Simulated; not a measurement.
## CH7BF2Si: molecular dynamics (part 1 of 4)

- system: CH7BF2Si
- method: RKS BHLYP-D4/6-31G*

It belongs to a series of runs on one base structure; here: dynamics from the highest image of the converged band.

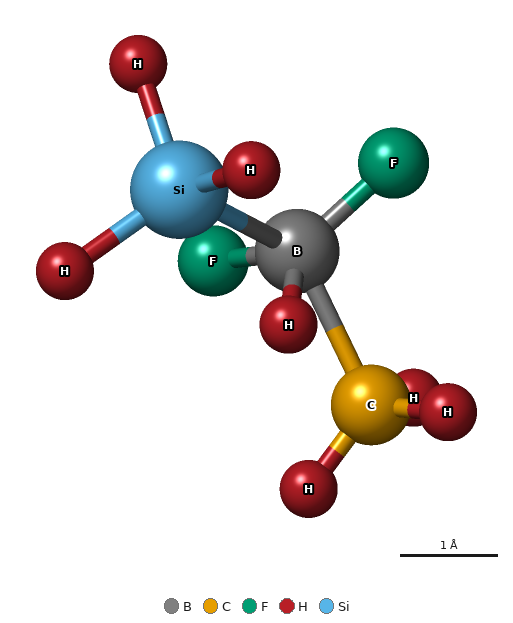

**Figure 1.** The input geometry (ball-and-stick view, seen at a tilt). Bond lengths as drawn: B–C 1.78 Å, B–F 1.35 Å, B–H 1.25 Å, B–Si 2.20 Å, C–H 1.08 to 1.09 Å and H–Si 1.47 to 1.48 Å.

Input file:
```yaml
crystal:
  periodic: [false, false, false]
  atoms:
    - { symbol: B, position_ang: [-0.480871, -0.298832, -0.539345] }
    - { symbol: C, position_ang: [0.81403, 0.68595, -1.255711] }
    - { symbol: F, position_ang: [-0.303449, -1.568913, -0.976448] }
    - { symbol: F, position_ang: [-1.651636, 0.32102, -0.822834] }
    - { symbol: H, position_ang: [0.428913, 0.300316, 0.067303] }
    - { symbol: Si, position_ang: [-0.414119, -0.432356, 1.653033] }
    - { symbol: H, position_ang: [0.439917, 0.474376, -2.254687] }
    - { symbol: H, position_ang: [1.830043, 0.315296, -1.176905] }
    - { symbol: H, position_ang: [0.770748, 1.755177, -1.081604] }
    - { symbol: H, position_ang: [0.779214, -1.110364, 2.199318] }
    - { symbol: H, position_ang: [-1.600761, -1.289572, 1.824667] }
    - { symbol: H, position_ang: [-0.611927, 0.847803, 2.363215] }
basis:
  gaussian: { orbitals: "6-31G*" }
hamiltonian:
  xc: { name: BHLYP }
  dispersion: d4
md:
  timestep: 0.5
  n_steps: 200
  ensemble: nve
  temperature: 300.0
  initial_velocities: maxwell_boltzmann
  seed: 4151
```

Command:
```bash
dft run input.yaml --threads 2 --pin off --max-ram 3072MiB --backend cpu --events-out ev --progress --plain --runs-dir out
```

Output:
```
Engine: dft, aarch64-unknown-linux-gnu
Functional definition: BHLYP
  parameter a = 0.5
  exchange = (1 - a)*b88_x + a*exact_x
  correlation = lyp_c
1010 factors; integrals over basis functions are off by at most 6.5e-4 eV
mean field evaluation 1: about -15132.5434 eV, gradient 4.0e1 eV
mean field evaluation 2: about -15133.1506 eV, gradient 3.8e1 eV
mean field evaluation 4: about -15135.5142 eV, gradient 9.8e-1 eV
mean field evaluation 8: about -15135.5630 eV, gradient 2.1e-2 eV
mean field -15135.56296169 eV, -556.2216795889 hartree, gradient 6.9e-5 eV, S^2 0.000000; 0 other end points of the search recorded, 0 dependent functions left out
the calculation of the forces begins
reference -15135.56311431 eV, -556.2216851977 hartree; 25, 25 occupied and 68, 68 virtual orbitals, 1010 factors
md step     0: t =     0.00 fs  T =   300.0 K  F+E_penalty+E_count = -15135.81414680 eV  E_kin = 0.387780 eV  conserved = -15135.42636680 eV  (24 SCF iters)
these checks for a lower state are left out or cut short: starts, cluster_reference, orbital_swaps, neighbouring_geometries, increment
1010 factors; integrals over basis functions are off by at most 6.5e-4 eV
mean field evaluation 16: about -15135.5095 eV, gradient 8.1e-1 eV
mean field -15135.55824401 eV, -556.2215062173 hartree, gradient 1.0e-5 eV, S^2 0.000000; 0 other end points of the search recorded, 0 dependent functions left out
the calculation of the forces begins
reference -15135.55839659 eV, -556.2215118249 hartree; 25, 25 occupied and 68, 68 virtual orbitals, 1010 factors
md step     1: t =     0.50 fs  T =   296.2 K  F+E_penalty+E_count = -15135.80923368 eV  E_kin = 0.382909 eV  conserved = -15135.42632508 eV  (24 SCF iters, 3 dispersion substeps)
[... from here on the SCF iterations and repeated set-up lines of each step are left out, up to the last step ...]
md step     2: t =     1.00 fs  T =   285.4 K  F+E_penalty+E_count = -15135.79509714 eV  E_kin = 0.368871 eV  conserved = -15135.42622600 eV  (24 SCF iters, 3 dispersion substeps)
md step     3: t =     1.50 fs  T =   268.6 K  F+E_penalty+E_count = -15135.77327753 eV  E_kin = 0.347193 eV  conserved = -15135.42608483 eV  (24 SCF iters, 3 dispersion substeps)
md step     4: t =     2.00 fs  T =   247.6 K  F+E_penalty+E_count = -15135.74599077 eV  E_kin = 0.320070 eV  conserved = -15135.42592106 eV  (24 SCF iters, 3 dispersion substeps)
md step     5: t =     2.50 fs  T =   224.4 K  F+E_penalty+E_count = -15135.71582519 eV  E_kin = 0.290072 eV  conserved = -15135.42575367 eV  (24 SCF iters, 3 dispersion substeps)
md step     6: t =     3.00 fs  T =   201.0 K  F+E_penalty+E_count = -15135.68543744 eV  E_kin = 0.259838 eV  conserved = -15135.42559916 eV  (24 SCF iters, 3 dispersion substeps)
md step     7: t =     3.50 fs  T =   179.3 K  F+E_penalty+E_count = -15135.65728911 eV  E_kin = 0.231820 eV  conserved = -15135.42546945 eV  (24 SCF iters, 3 dispersion substeps)
md step     8: t =     4.00 fs  T =   161.0 K  F+E_penalty+E_count = -15135.63345237 eV  E_kin = 0.208081 eV  conserved = -15135.42537150 eV  (24 SCF iters, 3 dispersion substeps)
md step     9: t =     4.50 fs  T =   147.1 K  F+E_penalty+E_count = -15135.61549368 eV  E_kin = 0.190186 eV  conserved = -15135.42530815 eV  (24 SCF iters, 3 dispersion substeps)
md step    10: t =     5.00 fs  T =   138.6 K  F+E_penalty+E_count = -15135.60443017 eV  E_kin = 0.179152 eV  conserved = -15135.42527779 eV  (24 SCF iters, 3 dispersion substeps)
md step    11: t =     5.50 fs  T =   135.8 K  F+E_penalty+E_count = -15135.60075252 eV  E_kin = 0.175476 eV  conserved = -15135.42527608 eV  (24 SCF iters, 3 dispersion substeps)
md step    12: t =     6.00 fs  T =   138.6 K  F+E_penalty+E_count = -15135.60449867 eV  E_kin = 0.179203 eV  conserved = -15135.42529577 eV  (24 SCF iters, 3 dispersion substeps)
md step    13: t =     6.50 fs  T =   147.0 K  F+E_penalty+E_count = -15135.61536972 eV  E_kin = 0.190042 eV  conserved = -15135.42532779 eV  (24 SCF iters, 3 dispersion substeps)
md step    14: t =     7.00 fs  T =   160.5 K  F+E_penalty+E_count = -15135.63287494 eV  E_kin = 0.207512 eV  conserved = -15135.42536268 eV  (25 SCF iters, 3 dispersion substeps)
md step    15: t =     7.50 fs  T =   178.8 K  F+E_penalty+E_count = -15135.65648936 eV  E_kin = 0.231099 eV  conserved = -15135.42539079 eV  (25 SCF iters, 3 dispersion substeps)
md step    16: t =     8.00 fs  T =   201.5 K  F+E_penalty+E_count = -15135.68580734 eV  E_kin = 0.260402 eV  conserved = -15135.42540523 eV  (25 SCF iters, 3 dispersion substeps)
md step    17: t =     8.50 fs  T =   228.4 K  F+E_penalty+E_count = -15135.72065863 eV  E_kin = 0.295255 eV  conserved = -15135.42540392 eV  (30 SCF iters, 3 dispersion substeps)
md step    18: t =     9.00 fs  T =   259.8 K  F+E_penalty+E_count = -15135.76115025 eV  E_kin = 0.335757 eV  conserved = -15135.42539297 eV  (30 SCF iters, 3 dispersion substeps)
md step    19: t =     9.50 fs  T =   295.7 K  F+E_penalty+E_count = -15135.80758626 eV  E_kin = 0.382196 eV  conserved = -15135.42539061 eV  (26 SCF iters, 3 dispersion substeps)
md step    20: t =    10.00 fs  T =   336.4 K  F+E_penalty+E_count = -15135.86021633 eV  E_kin = 0.434787 eV  conserved = -15135.42542934 eV  (29 SCF iters, 3 dispersion substeps)
md step    21: t =    10.50 fs  T =   381.6 K  F+E_penalty+E_count = -15135.91878097 eV  E_kin = 0.493225 eV  conserved = -15135.42555570 eV  (30 SCF iters, 3 dispersion substeps)
md step    22: t =    11.00 fs  T =   430.2 K  F+E_penalty+E_count = -15135.98186504 eV  E_kin = 0.556040 eV  conserved = -15135.42582484 eV  (29 SCF iters, 3 dispersion substeps)
md step    23: t =    11.50 fs  T =   479.6 K  F+E_penalty+E_count = -15136.04617307 eV  E_kin = 0.619895 eV  conserved = -15135.42627822 eV  (29 SCF iters, 3 dispersion substeps)
md step    24: t =    12.00 fs  T =   525.4 K  F+E_penalty+E_count = -15136.10605965 eV  E_kin = 0.679160 eV  conserved = -15135.42689992 eV  (29 SCF iters, 3 dispersion substeps)
md step    25: t =    12.50 fs  T =   562.0 K  F+E_penalty+E_count = -15136.15394596 eV  E_kin = 0.726395 eV  conserved = -15135.42755121 eV  (29 SCF iters, 3 dispersion substeps)
md step    26: t =    13.00 fs  T =   583.7 K  F+E_penalty+E_count = -15136.18246126 eV  E_kin = 0.754538 eV  conserved = -15135.42792328 eV  (30 SCF iters, 3 dispersion substeps)
md step    27: t =    13.50 fs  T =   589.0 K  F+E_penalty+E_count = -15136.18892042 eV  E_kin = 0.761316 eV  conserved = -15135.42760436 eV  (29 SCF iters, 3 dispersion substeps)
md step    28: t =    14.00 fs  T =   584.0 K  F+E_penalty+E_count = -15136.18122006 eV  E_kin = 0.754815 eV  conserved = -15135.42640460 eV  (29 SCF iters, 3 dispersion substeps)
md step    29: t =    14.50 fs  T =   584.2 K  F+E_penalty+E_count = -15136.17998006 eV  E_kin = 0.755189 eV  conserved = -15135.42479127 eV  (29 SCF iters, 3 dispersion substeps)
md step    30: t =    15.00 fs  T =   608.8 K  F+E_penalty+E_count = -15136.21071351 eV  E_kin = 0.786884 eV  conserved = -15135.42382952 eV  (29 SCF iters, 3 dispersion substeps)
md step    31: t =    15.50 fs  T =   668.3 K  F+E_penalty+E_count = -15136.28810855 eV  E_kin = 0.863806 eV  conserved = -15135.42430281 eV  (29 SCF iters, 3 dispersion substeps)
md step    32: t =    16.00 fs  T =   757.5 K  F+E_penalty+E_count = -15136.40500862 eV  E_kin = 0.979123 eV  conserved = -15135.42588599 eV  (30 SCF iters, 3 dispersion substeps)
md step    33: t =    16.50 fs  T =   858.4 K  F+E_penalty+E_count = -15136.53712002 eV  E_kin = 1.109620 eV  conserved = -15135.42750022 eV  (29 SCF iters, 3 dispersion substeps)
md step    34: t =    17.00 fs  T =   951.8 K  F+E_penalty+E_count = -15136.65865194 eV  E_kin = 1.230312 eV  conserved = -15135.42834016 eV  (29 SCF iters, 3 dispersion substeps)
md step    35: t =    17.50 fs  T =  1026.2 K  F+E_penalty+E_count = -15136.75471512 eV  E_kin = 1.326402 eV  conserved = -15135.42831321 eV  (30 SCF iters, 3 dispersion substeps)
md step    36: t =    18.00 fs  T =  1079.9 K  F+E_penalty+E_count = -15136.82361913 eV  E_kin = 1.395861 eV  conserved = -15135.42775793 eV  (30 SCF iters, 3 dispersion substeps)
md step    37: t =    18.50 fs  T =  1118.2 K  F+E_penalty+E_count = -15136.87240648 eV  E_kin = 1.445359 eV  conserved = -15135.42704791 eV  (25 SCF iters, 3 dispersion substeps)
md step    38: t =    19.00 fs  T =  1148.7 K  F+E_penalty+E_count = -15136.91128625 eV  E_kin = 1.484868 eV  conserved = -15135.42641822 eV  (29 SCF iters, 3 dispersion substeps)
md step    39: t =    19.50 fs  T =  1178.9 K  F+E_penalty+E_count = -15136.94982934 eV  E_kin = 1.523860 eV  conserved = -15135.42596943 eV  (29 SCF iters, 3 dispersion substeps)
md step    40: t =    20.00 fs  T =  1214.2 K  F+E_penalty+E_count = -15136.99515101 eV  E_kin = 1.569426 eV  conserved = -15135.42572478 eV  (29 SCF iters, 3 dispersion substeps)
md step    41: t =    20.50 fs  T =  1257.7 K  F+E_penalty+E_count = -15137.05134168 eV  E_kin = 1.625662 eV  conserved = -15135.42567932 eV  (29 SCF iters, 3 dispersion substeps)
md step    42: t =    21.00 fs  T =  1310.2 K  F+E_penalty+E_count = -15137.11941562 eV  E_kin = 1.693587 eV  conserved = -15135.42582872 eV  (29 SCF iters, 3 dispersion substeps)
md step    43: t =    21.50 fs  T =  1370.2 K  F+E_penalty+E_count = -15137.19728803 eV  E_kin = 1.771105 eV  conserved = -15135.42618334 eV  (28 SCF iters, 3 dispersion substeps)
md step    44: t =    22.00 fs  T =  1433.4 K  F+E_penalty+E_count = -15137.27953968 eV  E_kin = 1.852778 eV  conserved = -15135.42676174 eV  (30 SCF iters, 3 dispersion substeps)
md step    45: t =    22.50 fs  T =  1492.8 K  F+E_penalty+E_count = -15137.35718561 eV  E_kin = 1.929628 eV  conserved = -15135.42755728 eV  (30 SCF iters, 3 dispersion substeps)
md step    46: t =    23.00 fs  T =  1539.3 K  F+E_penalty+E_count = -15137.41816194 eV  E_kin = 1.989687 eV  conserved = -15135.42847543 eV  (29 SCF iters, 3 dispersion substeps)
md step    47: t =    23.50 fs  T =  1562.8 K  F+E_penalty+E_count = -15137.44932824 eV  E_kin = 2.020079 eV  conserved = -15135.42924973 eV  (30 SCF iters, 3 dispersion substeps)
md step    48: t =    24.00 fs  T =  1556.1 K  F+E_penalty+E_count = -15137.44086011 eV  E_kin = 2.011460 eV  conserved = -15135.42940044 eV  (29 SCF iters, 3 dispersion substeps)
md step    49: t =    24.50 fs  T =  1520.2 K  F+E_penalty+E_count = -15137.39336789 eV  E_kin = 1.964953 eV  conserved = -15135.42841443 eV  (30 SCF iters, 3 dispersion substeps)
md step    50: t =    25.00 fs  T =  1468.7 K  F+E_penalty+E_count = -15137.32473631 eV  E_kin = 1.898434 eV  conserved = -15135.42630271 eV  (30 SCF iters, 3 dispersion substeps)
md step    51: t =    25.50 fs  T =  1427.0 K  F+E_penalty+E_count = -15137.26863549 eV  E_kin = 1.844515 eV  conserved = -15135.42412003 eV  (31 SCF iters, 3 dispersion substeps)
md step    52: t =    26.00 fs  T =  1419.5 K  F+E_penalty+E_count = -15137.25827032 eV  E_kin = 1.834837 eV  conserved = -15135.42343303 eV  (31 SCF iters, 3 dispersion substeps)
md step    53: t =    26.50 fs  T =  1453.8 K  F+E_penalty+E_count = -15137.30390818 eV  E_kin = 1.879146 eV  conserved = -15135.42476182 eV  (30 SCF iters, 3 dispersion substeps)
md step    54: t =    27.00 fs  T =  1515.3 K  F+E_penalty+E_count = -15137.38561096 eV  E_kin = 1.958627 eV  conserved = -15135.42698395 eV  (25 SCF iters, 3 dispersion substeps)
md step    55: t =    27.50 fs  T =  1578.6 K  F+E_penalty+E_count = -15137.46909281 eV  E_kin = 2.040491 eV  conserved = -15135.42860191 eV  (31 SCF iters, 3 dispersion substeps)
md step    56: t =    28.00 fs  T =  1623.6 K  F+E_penalty+E_count = -15137.52772713 eV  E_kin = 2.098708 eV  conserved = -15135.42901950 eV  (31 SCF iters, 3 dispersion substeps)
md step    57: t =    28.50 fs  T =  1643.2 K  F+E_penalty+E_count = -15137.55250147 eV  E_kin = 2.123976 eV  conserved = -15135.42852522 eV  (30 SCF iters, 3 dispersion substeps)
md step    58: t =    29.00 fs  T =  1641.0 K  F+E_penalty+E_count = -15137.54885313 eV  E_kin = 2.121192 eV  conserved = -15135.42766099 eV  (30 SCF iters, 3 dispersion substeps)
md step    59: t =    29.50 fs  T =  1626.2 K  F+E_penalty+E_count = -15137.52888522 eV  E_kin = 2.102066 eV  conserved = -15135.42681960 eV  (30 SCF iters, 3 dispersion substeps)
md step    60: t =    30.00 fs  T =  1608.4 K  F+E_penalty+E_count = -15137.50518629 eV  E_kin = 2.079006 eV  conserved = -15135.42617982 eV  (30 SCF iters, 3 dispersion substeps)
md step    61: t =    30.50 fs  T =  1595.2 K  F+E_penalty+E_count = -15137.48770210 eV  E_kin = 2.061919 eV  conserved = -15135.42578286 eV  (30 SCF iters, 3 dispersion substeps)
md step    62: t =    31.00 fs  T =  1591.5 K  F+E_penalty+E_count = -15137.48277014 eV  E_kin = 2.057156 eV  conserved = -15135.42561372 eV  (30 SCF iters, 3 dispersion substeps)
md step    63: t =    31.50 fs  T =  1599.5 K  F+E_penalty+E_count = -15137.49312999 eV  E_kin = 2.067475 eV  conserved = -15135.42565510 eV  (30 SCF iters, 3 dispersion substeps)
md step    64: t =    32.00 fs  T =  1618.6 K  F+E_penalty+E_count = -15137.51809380 eV  E_kin = 2.092184 eV  conserved = -15135.42591005 eV  (30 SCF iters, 3 dispersion substeps)
md step    65: t =    32.50 fs  T =  1645.6 K  F+E_penalty+E_count = -15137.55351207 eV  E_kin = 2.127115 eV  conserved = -15135.42639725 eV  (30 SCF iters, 3 dispersion substeps)
md step    66: t =    33.00 fs  T =  1674.5 K  F+E_penalty+E_count = -15137.59159050 eV  E_kin = 2.164468 eV  conserved = -15135.42712255 eV  (31 SCF iters, 3 dispersion substeps)
md step    67: t =    33.50 fs  T =  1696.6 K  F+E_penalty+E_count = -15137.62103349 eV  E_kin = 2.193018 eV  conserved = -15135.42801566 eV  (30 SCF iters, 3 dispersion substeps)
md step    68: t =    34.00 fs  T =  1701.7 K  F+E_penalty+E_count = -15137.62843454 eV  E_kin = 2.199583 eV  conserved = -15135.42885198 eV  (30 SCF iters, 3 dispersion substeps)
md step    69: t =    34.50 fs  T =  1681.0 K  F+E_penalty+E_count = -15137.60202080 eV  E_kin = 2.172813 eV  conserved = -15135.42920825 eV  (30 SCF iters, 3 dispersion substeps)
md step    70: t =    35.00 fs  T =  1632.0 K  F+E_penalty+E_count = -15137.53812204 eV  E_kin = 2.109521 eV  conserved = -15135.42860122 eV  (30 SCF iters, 3 dispersion substeps)
md step    71: t =    35.50 fs  T =  1563.5 K  F+E_penalty+E_count = -15137.44792664 eV  E_kin = 2.020998 eV  conserved = -15135.42692853 eV  (26 SCF iters, 3 dispersion substeps)
md step    72: t =    36.00 fs  T =  1495.5 K  F+E_penalty+E_count = -15137.35800208 eV  E_kin = 1.933054 eV  conserved = -15135.42494814 eV  (30 SCF iters, 3 dispersion substeps)
md step    73: t =    36.50 fs  T =  1450.1 K  F+E_penalty+E_count = -15137.29841827 eV  E_kin = 1.874418 eV  conserved = -15135.42400050 eV  (30 SCF iters, 3 dispersion substeps)
md step    74: t =    37.00 fs  T =  1437.9 K  F+E_penalty+E_count = -15137.28335447 eV  E_kin = 1.858586 eV  conserved = -15135.42476837 eV  (31 SCF iters, 3 dispersion substeps)
md step    75: t =    37.50 fs  T =  1450.5 K  F+E_penalty+E_count = -15137.30145672 eV  E_kin = 1.874935 eV  conserved = -15135.42652162 eV  (31 SCF iters, 3 dispersion substeps)
md step    76: t =    38.00 fs  T =  1468.5 K  F+E_penalty+E_count = -15137.32606957 eV  E_kin = 1.898123 eV  conserved = -15135.42794635 eV  (30 SCF iters, 3 dispersion substeps)
md step    77: t =    38.50 fs  T =  1474.5 K  F+E_penalty+E_count = -15137.33427835 eV  E_kin = 1.905927 eV  conserved = -15135.42835175 eV  (30 SCF iters, 3 dispersion substeps)
md step    78: t =    39.00 fs  T =  1462.2 K  F+E_penalty+E_count = -15137.31786584 eV  E_kin = 1.889980 eV  conserved = -15135.42788629 eV  (30 SCF iters, 3 dispersion substeps)
md step    79: t =    39.50 fs  T =  1435.1 K  F+E_penalty+E_count = -15137.28210528 eV  E_kin = 1.855059 eV  conserved = -15135.42704597 eV  (30 SCF iters, 3 dispersion substeps)
md step    80: t =    40.00 fs  T =  1402.2 K  F+E_penalty+E_count = -15137.23877505 eV  E_kin = 1.812527 eV  conserved = -15135.42624768 eV  (30 SCF iters, 3 dispersion substeps)
md step    81: t =    40.50 fs  T =  1372.5 K  F+E_penalty+E_count = -15137.19976287 eV  E_kin = 1.774065 eV  conserved = -15135.42569829 eV  (31 SCF iters, 3 dispersion substeps)
md step    82: t =    41.00 fs  T =  1352.4 K  F+E_penalty+E_count = -15137.17359498 eV  E_kin = 1.748159 eV  conserved = -15135.42543614 eV  (31 SCF iters, 3 dispersion substeps)
md step    83: t =    41.50 fs  T =  1345.4 K  F+E_penalty+E_count = -15137.16452595 eV  E_kin = 1.739109 eV  conserved = -15135.42541661 eV  (31 SCF iters, 3 dispersion substeps)
md step    84: t =    42.00 fs  T =  1351.9 K  F+E_penalty+E_count = -15137.17300883 eV  E_kin = 1.747427 eV  conserved = -15135.42558190 eV  (31 SCF iters, 3 dispersion substeps)
md step    85: t =    42.50 fs  T =  1369.8 K  F+E_penalty+E_count = -15137.19648623 eV  E_kin = 1.770585 eV  conserved = -15135.42590144 eV  (32 SCF iters, 3 dispersion substeps)
md step    86: t =    43.00 fs  T =  1395.2 K  F+E_penalty+E_count = -15137.22986452 eV  E_kin = 1.803484 eV  conserved = -15135.42638005 eV  (31 SCF iters, 3 dispersion substeps)
md step    87: t =    43.50 fs  T =  1422.3 K  F+E_penalty+E_count = -15137.26555141 eV  E_kin = 1.838522 eV  conserved = -15135.42702948 eV  (30 SCF iters, 3 dispersion substeps)
md step    88: t =    44.00 fs  T =  1443.4 K  F+E_penalty+E_count = -15137.29348915 eV  E_kin = 1.865679 eV  conserved = -15135.42781015 eV  (30 SCF iters, 3 dispersion substeps)
md step    89: t =    44.50 fs  T =  1449.4 K  F+E_penalty+E_count = -15137.30209295 eV  E_kin = 1.873548 eV  conserved = -15135.42854451 eV  (26 SCF iters, 3 dispersion substeps)
md step    90: t =    45.00 fs  T =  1433.1 K  F+E_penalty+E_count = -15137.28126811 eV  E_kin = 1.852399 eV  conserved = -15135.42886960 eV  (30 SCF iters, 3 dispersion substeps)
md step    91: t =    45.50 fs  T =  1392.3 K  F+E_penalty+E_count = -15137.22799688 eV  E_kin = 1.799652 eV  conserved = -15135.42834533 eV  (31 SCF iters, 3 dispersion substeps)
md step    92: t =    46.00 fs  T =  1335.0 K  F+E_penalty+E_count = -15137.15251077 eV  E_kin = 1.725670 eV  conserved = -15135.42684052 eV  (30 SCF iters, 3 dispersion substeps)
md step    93: t =    46.50 fs  T =  1279.8 K  F+E_penalty+E_count = -15137.07926469 eV  E_kin = 1.654272 eV  conserved = -15135.42499253 eV  (30 SCF iters, 3 dispersion substeps)
md step    94: t =    47.00 fs  T =  1247.6 K  F+E_penalty+E_count = -15137.03668879 eV  E_kin = 1.612649 eV  conserved = -15135.42404002 eV  (30 SCF iters, 3 dispersion substeps)
md step    95: t =    47.50 fs  T =  1248.9 K  F+E_penalty+E_count = -15137.03904903 eV  E_kin = 1.614321 eV  conserved = -15135.42472835 eV  (30 SCF iters, 3 dispersion substeps)
md step    96: t =    48.00 fs  T =  1276.0 K  F+E_penalty+E_count = -15137.07589726 eV  E_kin = 1.649413 eV  conserved = -15135.42648396 eV  (29 SCF iters, 3 dispersion substeps)
md step    97: t =    48.50 fs  T =  1309.2 K  F+E_penalty+E_count = -15137.12024465 eV  E_kin = 1.692208 eV  conserved = -15135.42803644 eV  (30 SCF iters, 3 dispersion substeps)
md step    98: t =    49.00 fs  T =  1329.5 K  F+E_penalty+E_count = -15137.14705595 eV  E_kin = 1.718453 eV  conserved = -15135.42860318 eV  (30 SCF iters, 3 dispersion substeps)
```

The BHLYP-D4/6-31G* dynamics run behind this (12 atoms in its input) took 8.1 min of wall time on 2 threads of Arm Neoverse V1, with a peak memory of 0.19 GiB. The host was shared, and the program was a development build.
